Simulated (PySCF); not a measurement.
## Electronic structure of C3H8N2OSi2 in real space

```yaml
atoms:
  - { symbol: C, position_ang: [3.5346, -0.0554, 0.1098] }
  - { symbol: N, position_ang: [2.4917, -0.6458, 0.4567] }
  - { symbol: Si, position_ang: [1.0593, -1.1851, -0.3144] }
  - { symbol: Si, position_ang: [-0.5019, 0.0900, 0.7805] }
  - { symbol: C, position_ang: [-0.2919, 1.9367, 0.4783] }
  - { symbol: N, position_ang: [-0.1460, 3.0507, 0.2470] }
  - { symbol: O, position_ang: [-1.8611, -0.4282, 0.0605] }
  - { symbol: C, position_ang: [-3.1737, 0.0234, 0.2134] }
  - { symbol: H, position_ang: [4.2829, 0.1945, 0.8579] }
  - { symbol: H, position_ang: [3.7684, 0.2424, -0.9153] }
  - { symbol: H, position_ang: [0.9995, -1.1206, -1.7865] }
  - { symbol: H, position_ang: [1.0491, -2.5977, 0.0759] }
  - { symbol: H, position_ang: [-0.6496, 0.0894, 2.2471] }
  - { symbol: H, position_ang: [-3.4841, -0.0320, 1.2590] }
  - { symbol: H, position_ang: [-3.2625, 1.0585, -0.1236] }
  - { symbol: H, position_ang: [-3.8222, -0.6118, -0.3903] }
```

Geometry: GFN2-xTB.

Computed with PBE0/pcSseg-1, SCF density, gas phase, non-relativistic in PySCF.

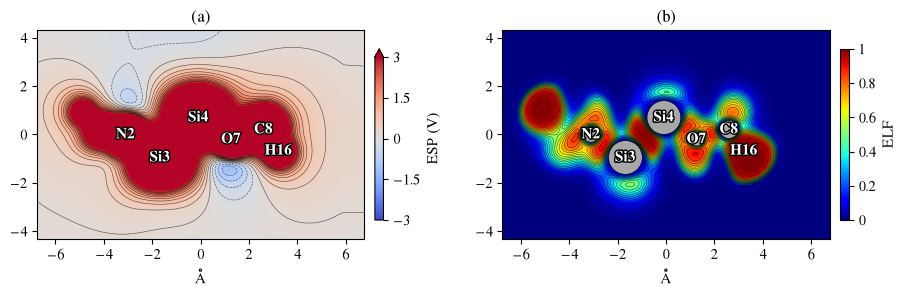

Figure 1. (a) molecular electrostatic potential; (b) ELF on the plane of atoms Si3, Si4 and O7. Grey discs cover the atomic cores in the ELF map.

**Describe what can be read from this map.**

The plane passes through N, Si, O, C and H nuclei.
C–O (1.40 Å): the ELF peaks at about 0.90 between the atoms; a polar covalent bond.
Si–O (1.62 Å): the ELF peaks at about 0.85 between the atoms; a polar covalent bond.
Si–N (1.71 Å): the ELF peaks at about 0.90 between the atoms; a shared but strongly polarised pair.
Si–Si (2.29 Å): the ELF peaks at about 1 between the atoms: localised, covalent bonding.
C–H (1.09 Å): the ELF climbs to about 1 towards the hydrogen, as it does in any bond to H (an ordinary covalent bond to hydrogen).
The ELF also peaks beside O7 and N2, away from the bonds: lone-pair regions.
In this plane, outside the dense part of the molecule, the potential is most negative (−1.2 V) near O7.

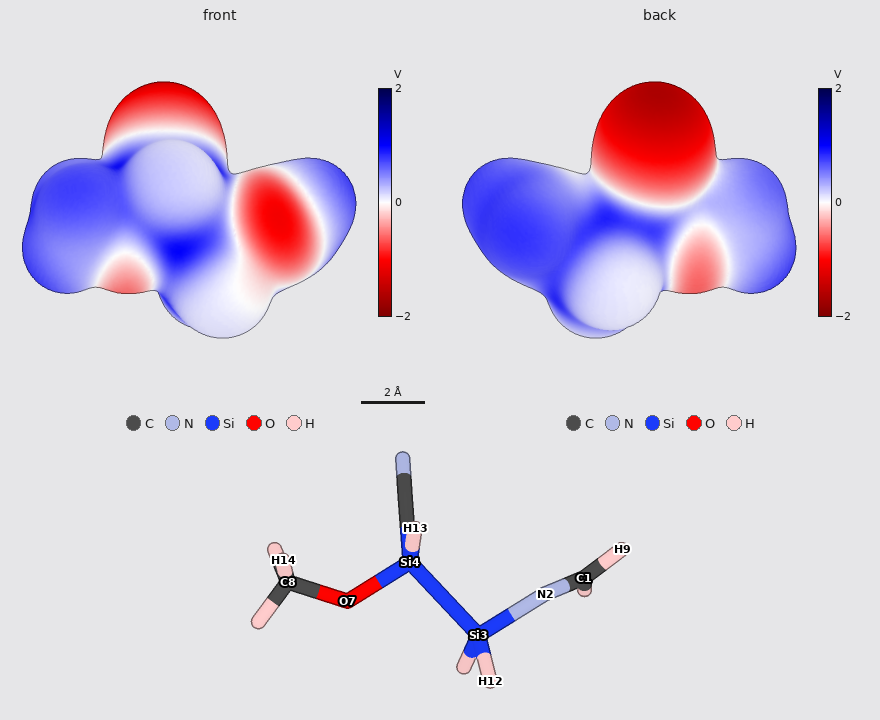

Figure 2. The electrostatic potential painted on the density surface at 0.001 e/bohr³, seen from the front and from behind; red is negative and blue positive. The bare structure is drawn below in the same view.

**Describe the electrostatic potential map.**

The most negative region (about −1.6 V) lies over N6, the most positive (about +0.9 V) over Si3 and Si4. N6 is a likely acceptor of a hydrogen bond.

Time and hardware: the PBE0/pcSseg-1 NMR shielding run behind this (16 atoms in its input) needed 70 s of wall time on one thread of Arm Neoverse N1, with a peak memory of 0.77 GiB. The host was shared with other jobs, which can slow a run.
